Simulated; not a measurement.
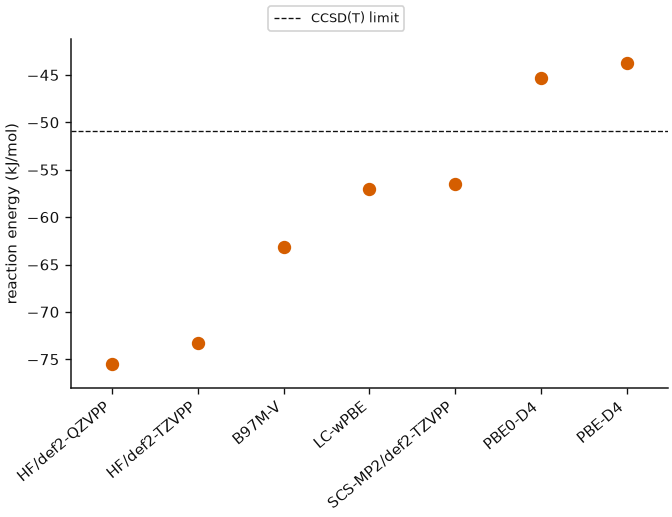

Electronic reaction energy of SiN₂H₅OBr (N[Si](N)(O)Br) + HF (F) → SiN₂H₅OF (N[Si](N)(O)F) + HBr (Br) (SMILES in brackets) at several levels (functionals in def2-TZVPP unless a basis is named), isolated molecules at PBE0-D4 triple-zeta geometries, minima by their frequencies, no zero-point or thermal terms. The line is frozen-core CCSD(T) at the basis limit (MP2 extrapolated from triple and quadruple zeta, plus CCSD(T) less MP2 in a smaller set). No dispersion term is added to LC-wPBE. The distance of SCS-MP2/def2-TZVPP to the limit includes basis error. The limit lies 6.3 kJ/mol from CCSD(T)/def2-TZVPP, so the line itself is uncertain by a part of that.

Question: What do zero-point energy and temperature add?

Answer: Zero-point change −4.9 kJ/mol; at 298.15 K and 1 bar the CCSD(T) limit plus thermal terms gives an enthalpy of reaction of −57.0 and a free energy of −57.8 kJ/mol (harmonic PBE0-D4 modes, ideal gas).

Question: What range do the values span, the line included?

Answer: From −75.5 kJ/mol (HF/def2-QZVPP) to −43.8 kJ/mol (PBE-D4).

Caveats: no scalar relativity up to krypton; outer-core shells are correlated without core-valence functions, which makes the correlated values less sure.
